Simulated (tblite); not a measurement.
# Relaxed scan, with input and output: C₇H₁₁BO₂

C₇H₁₁BO₂, computed with GFN2-xTB relaxed scan under a harmonic restraint, gas phase (tblite 0.8.0).

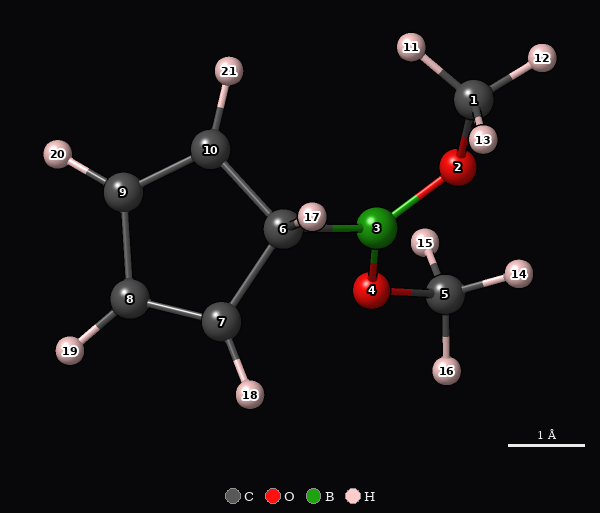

*The input geometry (ball-and-stick view, seen at a tilt; atoms are numbered from 1 in the order of the input).*

Bond lengths as drawn: B–C 1.62 Å, B–O 1.34 to 1.36 Å, C–C 1.34 to 1.49 Å, C–H 1.07 to 1.09 Å and C–O 1.41 Å.

**The input**
```
{"job": {"xc": "GFN2-xTB", "basis": "xTB", "coordinate": [["d", [16, 5], 1], ["d", [16, 9], -1]], "kind": "drive"}, "charge": 0, "multiplicity": 1}
C      1.188938     2.454514    -0.262970
O      1.521675     1.089316    -0.269438
B      0.691680     0.081288     0.108509
O      1.142093    -1.183699     0.070669
C      2.433192    -1.536164    -0.379383
C     -0.841699     0.313232     0.588895
C     -1.390495    -0.840148     1.350953
C     -2.362786    -1.433409     0.640679
C     -2.561937    -0.705480    -0.586162
C     -1.714224     0.334842    -0.624274
H      0.294704     2.647899    -0.859975
H      2.032796     2.996091    -0.692475
H      1.016343     2.809883     0.757192
H      3.147128    -0.730870    -0.199838
H      2.399782    -1.750780    -1.450055
H      2.736077    -2.433922     0.160881
H     -0.894816     1.246992     1.153762
H     -1.006246    -1.140023     2.308115
H     -2.927128    -2.304848     0.922083
H     -3.292316    -0.965939    -1.332164
H     -1.621681     1.068169    -1.405476
```

The first line tells a small driver script what to run in tblite; the rest is the geometry in Å.

Launch command:
```bash
OMP_NUM_THREADS=1 python <driver script> task.json out
```

**The program's output**
```
point  coordinate     E/eV
  0     -0.950     -816.06121
  1     -0.821     -815.94649
  2     -0.686     -815.76450
  3     -0.545     -815.52997
  4     -0.379     -815.26707
  5     -0.192     -815.04961
  6      0.000     -814.97876
```

**Key numbers**

| quantity | value |
| --- | --- |
| outcome | converged |
| hardware | 1 CPU thread, shared host |
| wall time | 2 s |
| peak memory | 0.19 GiB |

Hardware used: one thread of Arm Neoverse V1. The machine was shared with other jobs.
